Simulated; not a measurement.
# Y on Ir(100): change of the work function

How does Y on the bridge site change the work function of Ir(100) as the layer fills?

Method: plane-wave DFT, PBE-D3(BJ), built-in PAW.

### 1. Starting point

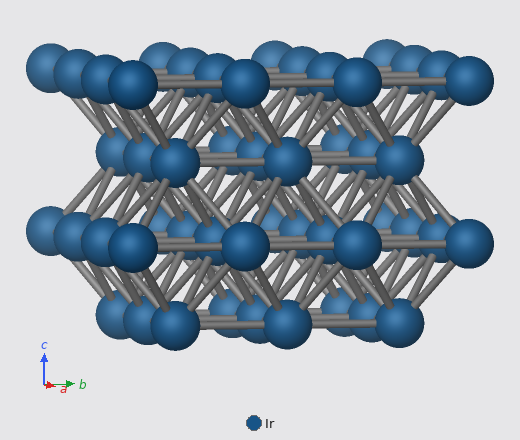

Start, viewed from the side, with the c axis up; iridium blue. 3×3×1 cells are drawn. Some periodic images of atoms are drawn too.

The cell holds 4 atoms: 4 Ir. Its edges and angles: a = 2.715 Å, b = 2.715 Å, c = 23.760 Å, α = 90.0°, β = 90.0°, γ = 90.0°. Vacuum lies along c.

### 2. The clean slab

The bare slab comes first, as the zero from which every change is counted. The two lowest layers are held at bulk places and the upper ones relax. The dipole correction removes the false field that a one-sided slab makes across the periodic vacuum, so each face gets a flat vacuum level of its own.

Input file input.yaml:

```yaml
crystal:
  lattice:
    - [2.7152900398, 0.0, 0.0]
    - [0.0, 2.7152900398, 0.0]
    - [0.0, 0.0, 23.76]
  atoms:
    - { symbol: Ir, position: [0.5, 0.5, 0.3787878788] }
    - { symbol: Ir, position: [0.0, 0.0, 0.4595959596] }
    - { symbol: Ir, position: [0.5, 0.5, 0.5404040404] }
    - { symbol: Ir, position: [0.0, 0.0, 0.6212121212] }
kpoints:
  mp_grid: { grid: [11, 11, 1] }
hamiltonian:
  xc: pbe
  dispersion: d3bj
scf:
  occupations: { method: fermi_dirac, width: 0.1 }
  convergence: { dr2_threshold: 1.0e-08 }
efield:
  axis: 3
  dipole_correction: true
  ramp_position: 0.97
  ramp_width: 0.06
relax:
  f_tol: 0.02
  max_steps: 60
  constraints: [{ sites: [0, 1] }]
output:
  write_potential: true
  write_density: true
  volumetric_format: npy
```

The run is started by

```sh
dft run input.yaml --threads 4 --pin off --max-ram 12288MiB --backend cpu --events-out ev --progress --plain --runs-dir out
```

Numbers of over 12 decimals in the logs are rounded to 6 here.

What it wrote:

```text
Engine: dft, aarch64-unknown-linux-gnu
Pseudopotentials: kind: paw
Pseudopotential: Ir, paw, valence charge 17, recommended cutoff 420 eV (normal), Ir.paw
Functional definition: PBE
  parameter kappa = 0.804
  parameter beta = 0.066725
  exchange = pbe_x(kappa = kappa, mu = beta*pi^2/3)
  correlation = pbe_c(beta = beta)
Crystal: 4 atoms, lattice volume = 175.178 Å³
Basis set: ecut = 420 eV, 3491 PW (Γ), exchange–correlation on 40×40×320 points (8 copies of the dense FFT grid, shifted against one another)
Bands: 41, of which v1, the nominal top of the filled ones, is band 34 counted from 1 (33 counted from 0)
Symmetry: 8 space group operations
k-points: 21 of 121
Non-local potential: Ir, projectors of the file, l = 0: 3, l = 1: 2, l = 2: 2, l = 3: 1
PAW form: soft (Blöchl's): semilocal exchange-correlation on the pseudo side does not see the compensation charge
PAW one-centre angular grid: Ir, 590 points (default); XC on 64 Gauss nodes
Initial density: superposition of atomic densities (neutral atoms: chi_scale 0, normalization atom), corrected by the library's trained network
Initial wavefunctions: pseudopotential atomic-orbital guess
Functional: x = pbe(κ = 0.804, μ = 0.219515), c = pbe(β = 0.066725)
SCF iter   1: F=—  HF=-47740.618193 eV  |F-HF|=—  |Δ(HF+E_count)|=         —  Δρ=7.02e-3  dr2=6.47e-1  ethr=1.77e-3  p=0.000 e·Å  D=3.95e-14 V/Å  ΔV_dip=-0.00 eV  dr2_dipole=9.02e-7  V_vac-E_F(+/−)=5.13/5.13 eV  ⟨swp⟩=8.0  Hψ=3854  notcnv=0
efield: sawtooth ramp at fractional position 0.9700 (set: `efield.ramp_position`, or a place that a band, a saddle search or an elastic batch's reference lends), width 0.0600; the density the first Hamiltonian is built on has a dipole p = 0.000 e·Å; the dipole correction subtracts the counter field D = 3.95e-14 V/Å, which shifts the + side's vacuum level by -0.00 eV against the − side's; the planar-averaged density in the ramp window peaks in size at 9.4e-7 e/Å³
preconditioner: auto → LDOS  [metal: Δε(μ)=0.019 eV  Ē_g=5.964 eV  σ=0.100 eV  W_gap=0.05  n_scr=28 (ndim 8)  ℏωp=16.8 eV  f_vac=0.604  D(μ)=5.51/eV (n_scr^D=38)  β→1.0]
SCF iter   2: F=—  HF=-47740.598576 eV  |F-HF|=—  |Δ(HF+E_count)|=   1.96e-2  Δρ=3.60e-3  dr2=3.62e-2  ethr=9.52e-4  p=-0.000 e·Å  D=-5.24e-5 V/Å  ΔV_dip=0.00 eV  dr2_dipole=8.06e-7  V_vac-E_F(+/−)=5.47/5.47 eV  ⟨swp⟩=2.4  Hψ=1196  notcnv=0  defer=1
SCF iter   3: F=—  HF=-47740.598027 eV  |F-HF|=—  |Δ(HF+E_count)|=   5.49e-4  Δρ=2.20e-3  dr2=2.18e-2  ethr=5.32e-5  p=-0.000 e·Å  D=-8.48e-6 V/Å  ΔV_dip=0.00 eV  dr2_dipole=7.94e-8  V_vac-E_F(+/−)=5.45/5.45 eV  ⟨swp⟩=3.1  Hψ=1782  notcnv=0  defer=1
SCF iter   4: F=—  HF=-47740.593941 eV  |F-HF|=—  |Δ(HF+E_count)|=   4.09e-3  Δρ=3.44e-4  dr2=3.36e-4  ethr=3.20e-5  p=-0.000 e·Å  D=-1.22e-5 V/Å  ΔV_dip=0.00 eV  dr2_dipole=3.89e-8  V_vac-E_F(+/−)=5.51/5.51 eV  ⟨swp⟩=2.0  Hψ=1265  notcnv=0  defer=1
SCF iter   5: F=—  HF=-47740.593953 eV  |F-HF|=—  |Δ(HF+E_count)|=   1.26e-5  Δρ=1.58e-4  dr2=1.77e-4  ethr=4.94e-7  p=-0.000 e·Å  D=-6.35e-6 V/Å  ΔV_dip=0.00 eV  dr2_dipole=6.19e-9  V_vac-E_F(+/−)=5.53/5.53 eV  ⟨swp⟩=3.0  Hψ=1658  notcnv=0  defer=1
SCF iter   6: F=—  HF=-47740.593934 eV  |F-HF|=—  |Δ(HF+E_count)|=   1.93e-5  Δρ=5.79e-5  dr2=8.80e-6  ethr=2.60e-7  p=-0.000 e·Å  D=-8.23e-7 V/Å  ΔV_dip=0.00 eV  dr2_dipole=2.86e-10  V_vac-E_F(+/−)=5.55/5.55 eV  ⟨swp⟩=2.0  Hψ=1260  notcnv=0  defer=1
SCF iter   7: F=—  HF=-47740.593975 eV  |F-HF|=—  |Δ(HF+E_count)|=   4.15e-5  Δρ=1.69e-5  dr2=6.58e-7  ethr=1.29e-8  p=-0.000 e·Å  D=-2.67e-7 V/Å  ΔV_dip=0.00 eV  dr2_dipole=1.72e-10  V_vac-E_F(+/−)=5.55/5.55 eV  ⟨swp⟩=2.8  Hψ=1533  notcnv=0  defer=1
SCF iter   8: F=—  HF=-47740.593977 eV  |F-HF|=—  |Δ(HF+E_count)|=   1.75e-6  Δρ=5.60e-6  dr2=7.29e-8  ethr=9.67e-10  p=-0.000 e·Å  D=-9.17e-8 V/Å  ΔV_dip=0.00 eV  dr2_dipole=1.41e-11  V_vac-E_F(+/−)=5.55/5.55 eV  ⟨swp⟩=2.4  Hψ=1435  notcnv=0  defer=1
SCF iter   9: F=-47740.593977 eV  HF=-47740.593977 eV  |F-HF|=1.85e-8  |Δ(HF+E_count)|=   9.74e-8  Δρ=1.56e-6  dr2=4.84e-9  ethr=1.47e-11  p=-0.000 e·Å  D=-5.29e-8 V/Å  ΔV_dip=0.00 eV  dr2_dipole=1.64e-12  V_vac-E_F(+/−)=5.55/5.55 eV  ⟨swp⟩=11.0  Hψ=6817  notcnv=0
SCF 1 converged in 9 iterations: F = -47740.593977 eV  dr2 = 4.84e-9
  greatest PAW one-centre occupation: 1.000 electrons in one spin orbital (limit 2), on the Ir atom at site 1 (counted from 0), in its partial waves of l = 0
relax step   1: F+E_penalty+E_count = -47740.59397724 eV  Δ(F+E_penalty+E_count) = +0.000e0 eV  max|allowed force component| = 7.664e-1 eV/Å  Δτ_max = 0.0000 Å  (9 SCF iters, accepted)
Initial density: handed on by an earlier stage of this run
Initial wavefunctions: those handed on with the density
iter 1 solved again at ethr=1.42e-3 eV; its pass at ethr=3.10e-3 eV (dr2=9.63e-1 eV) is discarded
SCF iter   1: F=—  HF=-47740.604930 eV  |F-HF|=—  |Δ(HF+E_count)|=         —  Δρ=8.12e-3  dr2=7.90e-1  ethr=1.42e-3  p=-0.000 e·Å  D=-3.16e-7 V/Å  ΔV_dip=0.00 eV  dr2_dipole=2.46e-1  V_vac-E_F(+/−)=5.51/5.51 eV  ⟨swp⟩=1.3  Hψ=3197  notcnv=0  defer=1
efield: sawtooth ramp at fractional position 0.9700 (set: `efield.ramp_position`, or a place that a band, a saddle search or an elastic batch's reference lends), width 0.0600; the density the first Hamiltonian is built on has a dipole p = -0.000 e·Å; the dipole correction subtracts the counter field D = -3.16e-7 V/Å, which shifts the + side's vacuum level by +0.00 eV against the − side's; the planar-averaged density in the ramp window peaks in size at 9.5e-7 e/Å³
preconditioner: auto → LDOS  [metal: Δε(μ)=0.028 eV  Ē_g=6.186 eV  σ=0.100 eV  W_gap=0.07  n_scr=28 (ndim 8)  ℏωp=16.8 eV  f_vac=0.610  D(μ)=5.61/eV (n_scr^D=38)  β→1.0]
SCF iter   2: F=—  HF=-47740.592214 eV  |F-HF|=—  |Δ(HF+E_count)|=   1.27e-2  Δρ=3.46e-3  dr2=6.38e-2  ethr=1.16e-3  p=0.003 e·Å  D=3.08e-3 V/Å  ΔV_dip=-0.07 eV  dr2_dipole=3.73e-3  V_vac-E_F(+/−)=5.50/5.57 eV  ⟨swp⟩=2.1  Hψ=1425  notcnv=0  defer=1
SCF iter   3: F=—  HF=-47740.580663 eV  |F-HF|=—  |Δ(HF+E_count)|=   1.16e-2  Δρ=1.34e-3  dr2=7.60e-3  ethr=9.38e-5  p=0.001 e·Å  D=8.80e-4 V/Å  ΔV_dip=-0.02 eV  dr2_dipole=6.59e-4  V_vac-E_F(+/−)=5.54/5.56 eV  ⟨swp⟩=2.6  Hψ=1561  notcnv=0  defer=1
SCF iter   4: F=—  HF=-47740.578855 eV  |F-HF|=—  |Δ(HF+E_count)|=   1.81e-3  Δρ=2.68e-4  dr2=2.00e-4  ethr=1.12e-5  p=0.001 e·Å  D=1.35e-3 V/Å  ΔV_dip=-0.03 eV  dr2_dipole=7.67e-7  V_vac-E_F(+/−)=5.53/5.56 eV  ⟨swp⟩=2.9  Hψ=1603  notcnv=0  defer=1
[...]
SCF iter   3: F=—  HF=-47740.623504 eV  |F-HF|=—  |Δ(HF+E_count)|=   4.76e-4  Δρ=1.23e-3  dr2=6.15e-3  ethr=1.30e-5  p=0.001 e·Å  D=5.21e-4 V/Å  ΔV_dip=-0.01 eV  dr2_dipole=2.76e-5  V_vac-E_F(+/−)=5.56/5.57 eV  ⟨swp⟩=2.7  Hψ=1765  notcnv=0  defer=1
SCF iter   4: F=—  HF=-47740.621765 eV  |F-HF|=—  |Δ(HF+E_count)|=   1.74e-3  Δρ=1.74e-4  dr2=1.06e-4  ethr=4.65e-6  p=0.000 e·Å  D=7.28e-5 V/Å  ΔV_dip=-0.00 eV  dr2_dipole=3.80e-6  V_vac-E_F(+/−)=5.56/5.56 eV  ⟨swp⟩=2.2  Hψ=1560  notcnv=0  defer=1
SCF iter   5: F=—  HF=-47740.621777 eV  |F-HF|=—  |Δ(HF+E_count)|=   1.13e-5  Δρ=5.85e-5  dr2=9.37e-6  ethr=8.01e-8  p=0.000 e·Å  D=2.98e-4 V/Å  ΔV_dip=-0.01 eV  dr2_dipole=1.46e-7  V_vac-E_F(+/−)=5.56/5.56 eV  ⟨swp⟩=3.0  Hψ=1672  notcnv=0  defer=1
SCF iter   6: F=—  HF=-47740.621806 eV  |F-HF|=—  |Δ(HF+E_count)|=   2.93e-5  Δρ=1.85e-5  dr2=1.43e-6  ethr=7.08e-9  p=0.000 e·Å  D=4.54e-4 V/Å  ΔV_dip=-0.01 eV  dr2_dipole=1.45e-8  V_vac-E_F(+/−)=5.55/5.57 eV  ⟨swp⟩=2.5  Hψ=1414  notcnv=0  defer=1
SCF iter   7: F=—  HF=-47740.621807 eV  |F-HF|=—  |Δ(HF+E_count)|=   1.38e-6  Δρ=6.78e-6  dr2=1.71e-7  ethr=1.08e-9  p=0.001 e·Å  D=5.22e-4 V/Å  ΔV_dip=-0.01 eV  dr2_dipole=6.54e-10  V_vac-E_F(+/−)=5.55/5.57 eV  ⟨swp⟩=2.9  Hψ=1514  notcnv=0  defer=1
SCF iter   8: F=—  HF=-47740.621807 eV  |F-HF|=—  |Δ(HF+E_count)|=   2.64e-8  Δρ=2.24e-6  dr2=1.41e-8  ethr=1.30e-10  p=0.001 e·Å  D=5.67e-4 V/Å  ΔV_dip=-0.01 eV  dr2_dipole=4.57e-9  V_vac-E_F(+/−)=5.55/5.57 eV  ⟨swp⟩=2.5  Hψ=1376  notcnv=0  defer=1
SCF iter   9: F=-47740.621807 eV  HF=-47740.621807 eV  |F-HF|=1.07e-8  |Δ(HF+E_count)|=   7.20e-8  Δρ=6.58e-7  dr2=1.93e-9  ethr=7.56e-12  p=0.001 e·Å  D=5.83e-4 V/Å  ΔV_dip=-0.01 eV  dr2_dipole=1.55e-10  V_vac-E_F(+/−)=5.55/5.57 eV  ⟨swp⟩=10.5  Hψ=6229  notcnv=0
SCF 3 converged in 9 iterations: F = -47740.621807 eV  dr2 = 1.93e-9
relax step   3: F+E_penalty+E_count = -47740.62180748 eV  Δ(F+E_penalty+E_count) = -2.783e-2 eV  max|allowed force component| = 1.221e-1 eV/Å  Δτ_max = 0.0570 Å  (9 SCF iters, accepted)
SCF iter   1: F=—  HF=-47740.622366 eV  |F-HF|=—  |Δ(HF+E_count)|=         —  Δρ=4.33e-4  dr2=1.54e-3  ethr=2.75e-5  p=0.001 e·Å  D=5.83e-4 V/Å  ΔV_dip=-0.01 eV  dr2_dipole=4.41e-4  V_vac-E_F(+/−)=5.55/5.57 eV  ⟨swp⟩=2.0  Hψ=1675  notcnv=0  defer=1
efield: sawtooth ramp at fractional position 0.9700 (set: `efield.ramp_position`, or a place that a band, a saddle search or an elastic batch's reference lends), width 0.0600; the density the first Hamiltonian is built on has a dipole p = 0.001 e·Å; the dipole correction subtracts the counter field D = 5.83e-4 V/Å, which shifts the + side's vacuum level by -0.01 eV against the − side's; the planar-averaged density in the ramp window peaks in size at 3.7e-6 e/Å³
preconditioner: auto → LDOS  [metal: Δε(μ)=0.026 eV  Ē_g=6.072 eV  σ=0.100 eV  W_gap=0.06  n_scr=28 (ndim 8)  ℏωp=16.8 eV  f_vac=0.605  D(μ)=5.70/eV (n_scr^D=38)  β→1.0]
SCF iter   2: F=—  HF=-47740.622337 eV  |F-HF|=—  |Δ(HF+E_count)|=   2.83e-5  Δρ=2.16e-4  dr2=1.99e-4  ethr=2.26e-6  p=0.000 e·Å  D=4.31e-4 V/Å  ΔV_dip=-0.01 eV  dr2_dipole=2.90e-6  V_vac-E_F(+/−)=5.55/5.56 eV  ⟨swp⟩=2.0  Hψ=1399  notcnv=0  defer=1
SCF iter   3: F=—  HF=-47740.622293 eV  |F-HF|=—  |Δ(HF+E_count)|=   4.47e-5  Δρ=4.84e-5  dr2=1.04e-5  ethr=2.92e-7  p=0.001 e·Å  D=5.34e-4 V/Å  ΔV_dip=-0.01 eV  dr2_dipole=1.54e-6  V_vac-E_F(+/−)=5.55/5.56 eV  ⟨swp⟩=2.6  Hψ=1408  notcnv=0  defer=1
SCF iter   4: F=—  HF=-47740.622297 eV  |F-HF|=—  |Δ(HF+E_count)|=   4.80e-6  Δρ=1.87e-5  dr2=1.40e-6  ethr=1.52e-8  p=0.001 e·Å  D=5.42e-4 V/Å  ΔV_dip=-0.01 eV  dr2_dipole=2.41e-7  V_vac-E_F(+/−)=5.55/5.56 eV  ⟨swp⟩=2.9  Hψ=1583  notcnv=0  defer=1
SCF iter   5: F=—  HF=-47740.622306 eV  |F-HF|=—  |Δ(HF+E_count)|=   9.06e-6  Δρ=4.46e-6  dr2=7.51e-8  ethr=2.05e-9  p=0.001 e·Å  D=5.49e-4 V/Å  ΔV_dip=-0.01 eV  dr2_dipole=6.55e-9  V_vac-E_F(+/−)=5.55/5.56 eV  ⟨swp⟩=2.3  Hψ=1372  notcnv=0  defer=1
SCF iter   6: F=-47740.622307 eV  HF=-47740.622307 eV  |F-HF|=3.77e-8  |Δ(HF+E_count)|=   1.44e-7  Δρ=1.64e-6  dr2=8.67e-9  ethr=1.47e-11  p=0.001 e·Å  D=5.59e-4 V/Å  ΔV_dip=-0.01 eV  dr2_dipole=7.35e-11  V_vac-E_F(+/−)=5.55/5.56 eV  ⟨swp⟩=11.0  Hψ=6800  notcnv=0
SCF 4 converged in 6 iterations: F = -47740.622307 eV  dr2 = 8.67e-9
relax step   4: F+E_penalty+E_count = -47740.62230663 eV  Δ(F+E_penalty+E_count) = -4.992e-4 eV  max|allowed force component| = 3.871e-3 eV/Å  Δτ_max = 0.0051 Å  (6 SCF iters, accepted)
NSCF: frozen V_eff on 21 k-points
the band table was solved once a step of the walk had ended and its energy, with any forces and stress, was formed, with the checks that follow a solve (4241 applications of the Hamiltonian). They found nothing against the state; the energy, forces and stress were not computed again (output.eigenvalues in the input reference)
WARN: The output density's exchange-correlation potential varies sharply where the density is thin. Do not read a vacuum level from v_tot or v_xc, or from such a field of the output density. On a cell that repeats whose density bears no net charge and no dipole along the vacuum's axis use v_es (v_loc + v_h of the components); under efield.dipole_correction with no amplitude use v_es + v_field, which holds any externa [...]
SCF converged after 6 iterations
Free energy (F): -47740.622307 eV
Harris-Foulkes:  -47740.622307 eV  (|F-HF|=3.77e-8)
Internal energy: -47740.437946 eV  (E = F + TS)
E sigma→0 (E₀):  -47740.530126 eV
Entropy (-TS):   -0.184361 eV (-46.090 meV/atom)
Fermi energy:    4.540884 eV
Dipole field:    D = 0.000572 V/Å  (p = 0.000553 e·Å, saw-weighted, corrected)
Work function:   Φ+ = 5.5504 eV   Φ− = 5.5640 eV
Levels:          The Fermi level and band energies are counted from a zero that moves with the ramp; work functions are not
--- Per-component energies (eV) ---
  E_band       = -1743.644965
  E_kinetic    = 2486.524480
  E_local      = -109595.021263  (includes V_loc(G=0)·N_el)
  E_nonlocal   = 292.662245
  E_hartree    = 53597.410630
  E_xc         = -1067.672742
  E_vxc        = -1194.568704  (∫ρ·V_xc dr)
  E_paw        = -36893.948072  (= ΣΔE_a)
  E_vpaw       = -928.047024  (= ΣTr[D̂ρ^β])
  E_aug_tail   = 0.000225  (compensation charges beyond the density's cutoff)
  E_efield     = 0.000000  (sawtooth field / dipole correction)
  E_vefield    = 0.000302  (∫n·V_field dr)
  E_ewald      = 43441.648012
  E_disp       = -2.041462  (pairwise vdW)
  E_smearing   = -0.184361  (= −TS)
  E_closure    = -0.000000  (closes the sum)
  Σ components = -47740.622307   (vs F -47740.622307, Δ=0.00e0)
--- Forces (eV/Å), atoms counted from 1 ---
  atom   1  Ir     0.00000000     0.00000000     0.75152774
  atom   2  Ir     0.00000000     0.00000000    -0.75564073
  atom   3  Ir     0.00000000     0.00000000     0.00387113
  atom   4  Ir     0.00000000     0.00000000     0.00024351
  max |Σ_I F_I| component: 1.65e-6 eV/Å
--- Band table (eV; the first three rows and the last of 21) ---
  k-point 0: bands = [... 30 lower, 3.2233, 3.6205, 4.3713, 4.4471, 4.4471, 4.6743, 5.3352, 5.5944, ... 3 higher]
  k-point 1: bands = [... 30 lower, 3.2486, 3.5702, 3.5766, 3.8093, 4.6150, 4.8439, 5.0584, 5.4224, ... 3 higher]
  k-point 2: bands = [... 30 lower, 3.1000, 3.3251, 3.4309, 3.4580, 4.3994, 4.6757, 4.7329, 5.3948, ... 3 higher]
  k-point 20: bands = [... 30 lower, 4.9697, 5.0407, 5.5292, 5.8196, 6.3468, 6.5466, 7.4447, 8.7953, ... 3 higher]
--- Relaxed structure (4 steps of the walk, 3 accepted, 0 SCFs on fresh bases) ---
  F+E_penalty+E_count = -47740.62230663 eV   max|allowed force component| = 3.871e-3 eV/Å
  atoms:
    - { symbol: Ir, position: [0.5, 0.5, 0.3787878788] }
    - { symbol: Ir, position: [0.0, 0.0, 0.4595959596] }
    - { symbol: Ir, position: [0.5, 0.5, 0.541325] }
    - { symbol: Ir, position: [0, 0.0, 0.618986] }
```

It took 16 s on 4 threads of Arm Neoverse V1, shared host; peak memory 0.49 GiB; 61 s of CPU time.

The steps of the relaxation:

| step | energy less that of the first step (eV) | largest force component (eV/Å) |
| --- | --- | --- |
| 1 | 0.0000 | 0.7664 |
| 2 | 0.0150 | 1.0905 |
| 3 | -0.0278 | 0.1221 |
| 4 | -0.0283 | 0.0039 |

Relaxation step 2 was tried and not accepted.

The run keeps the 8 symmetry operations that it works with, so distortions that break them were not tested.

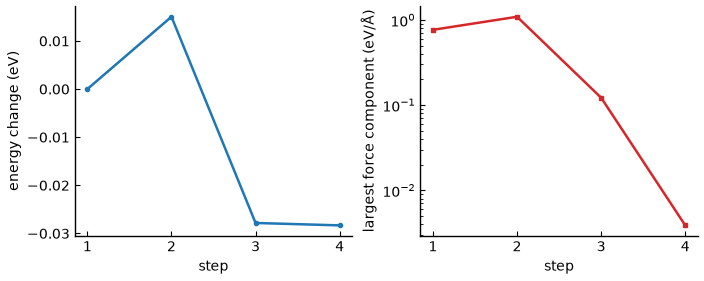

Energy and largest force along the relaxation.

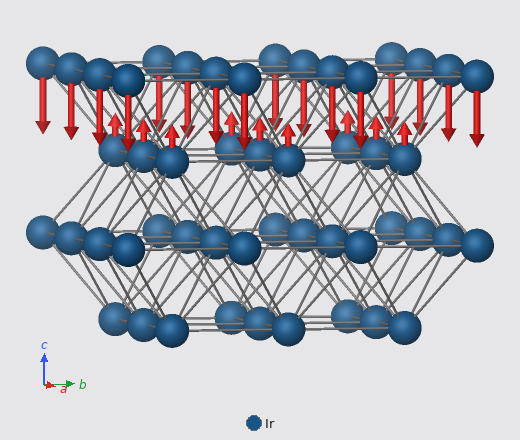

Displacements in the relaxation, exaggerated; the longest in the cell stands for 0.05 Å. 3×3×1 cells are drawn. Some periodic images of atoms are drawn too.

The atoms that moved most (Å):

| atom | dx | dy | dz | length |
| --- | --- | --- | --- | --- |
| Ir4 | 0.000 | 0.000 | -0.053 | 0.053 |
| Ir3 | 0.000 | 0.000 | 0.022 | 0.022 |

The relaxed structure:

```xyz
4
Lattice="2.7153 0.0000 0.0000 0.0000 2.7153 0.0000 0.0000 0.0000 23.7600" Properties=species:S:1:pos:R:3
Ir    1.3576    1.3576    9.0000
Ir    0.0000    0.0000   10.9200
Ir    1.3576    1.3576   12.8619
Ir    0.0000    0.0000   14.7071
```

Numbers from this step:

| Quantity | Value |
| --- | --- |
| energy at zero smearing | -47740.5301 eV |
| work function, upper face | 5.550 eV |
| dipole along the normal | 5.53e-4 e·Å |

Running mean over 1.92 Å of the planar mean; the ramp of the sawtooth is left out. Table of electron's electrostatic potential energy less the Fermi level by z:

| z (Å) | electron's electrostatic potential energy less the Fermi level (eV) |
| --- | --- |
| 3 | 5.56 |
| 4 | 5.56 |
| 5 | 5.56 |
| 6 | 5.51 |
| 7 | 4.74 |
| 8 | -3.51 |
| 9 | -12.3 |
| 10 | -13.2 |
| 11 | -13.4 |
| 12 | -13.3 |
| 13 | -13.8 |
| 14 | -14.0 |
| 15 | -11.3 |
| 16 | 0.122 |
| 17 | 5.17 |
| 18 | 5.53 |
| 19 | 5.55 |
| 20 | 5.55 |

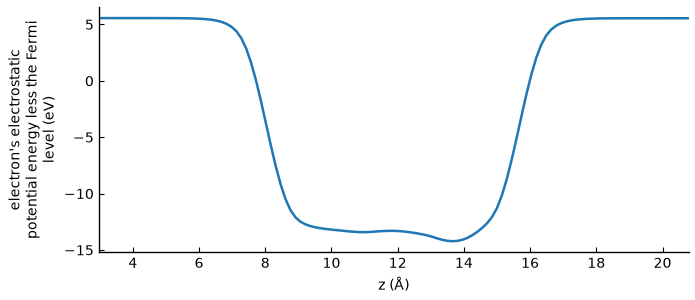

Electron's electrostatic potential energy less the Fermi level against z.

The relaxation took 4 steps and lowered the energy by 0.028 eV; the largest force on the free atoms ends at 0.0039 eV/Å.

The work function of the upper face is 5.55 eV.

(Part 1 of 5 ends here.)

[Logs are printed without paths, hosts, clocks, repeated set-up lines and the standing remarks that a program may print on its own settings, such as how far it seeks lower states.]

[Hosts, paths, dates, database ids (printed as entryN), source tags and the programs' standing remarks are cut or masked in the printed files.]

[Maps of the electrostatic potential energy from the program leave out the sawtooth potential of an applied field or a dipole correction, so their vacuum need not be flat; planar profiles and work functions include it.]
